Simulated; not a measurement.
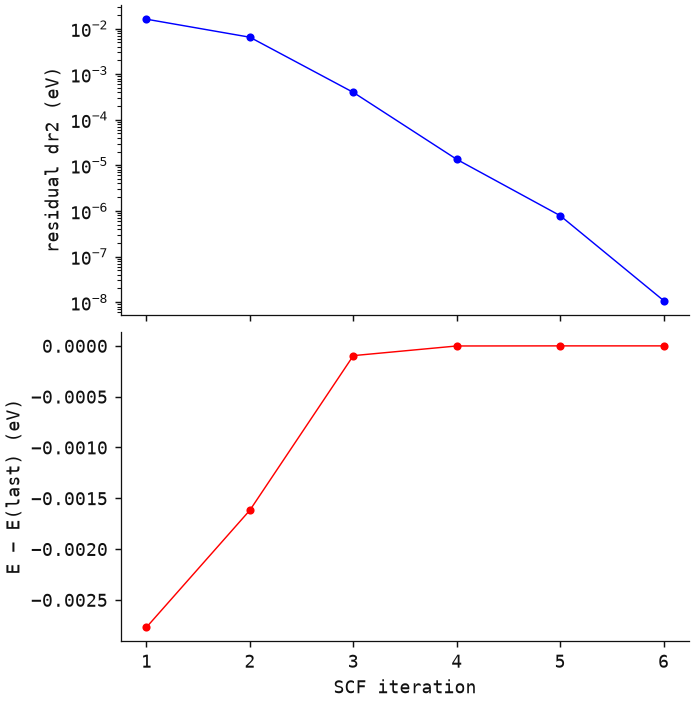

The plot shows the SCF iterations of a calculation: density residual dr2, Harris–Foulkes energy less its last value. The starting density is a sum of atomic densities corrected by a trained network.

Se (3 atoms in the cell), run with an electronic-structure code.

```
crystal:
  lattice:
    - [3.8357991128, 0.0, 0.0]
    - [-1.9178995564, 3.3218994755, 0.0]
    - [0.0, 0.0, 6.0664798383]
  atoms:
    - { symbol: Se, position: [0.6666666667, 0.3333333333, 0.6946028351] }
    - { symbol: Se, position: [0.6666666667, 0.3333333333, 0.3053971649] }
    - { symbol: Se, position: [0.0, 0.0, 0.0] }
basis:
  ecutwfc: 420
kpoints:
  mp_grid: { grid: [12, 12, 8] }
hamiltonian:
  xc: pbe
scf:
  occupations: { method: methfessel_paxton, width: 2.0 }
  max_iter: 100
output:
  forces: true
  eigenvalues: true
  stress: true
```

Run as:
```bash
dft run input.yaml --threads 1 --pin off --max-ram 2560MiB --backend cpu --events-out ev --progress --plain --runs-dir out
```

Question: Did the calculation converge?

Answer: It converged, after 6 iterations. The residual falls at every step.

Question: What is the residual at the start and at the end?

Answer: It starts near 0.02 and ends near 10⁻⁸ eV.

Question: Is anything amiss with this input?

Answer: The input holds a fault (a smearing of electronvolts). The SCF closed all the same, which doesn't make the results meaningful for the real system.

Run time: the run behind this (3 atoms in its input) took 23 s on one thread of Arm Neoverse V1, with a peak memory of 0.44 GiB. The host was shared with other jobs. The program was a development build.
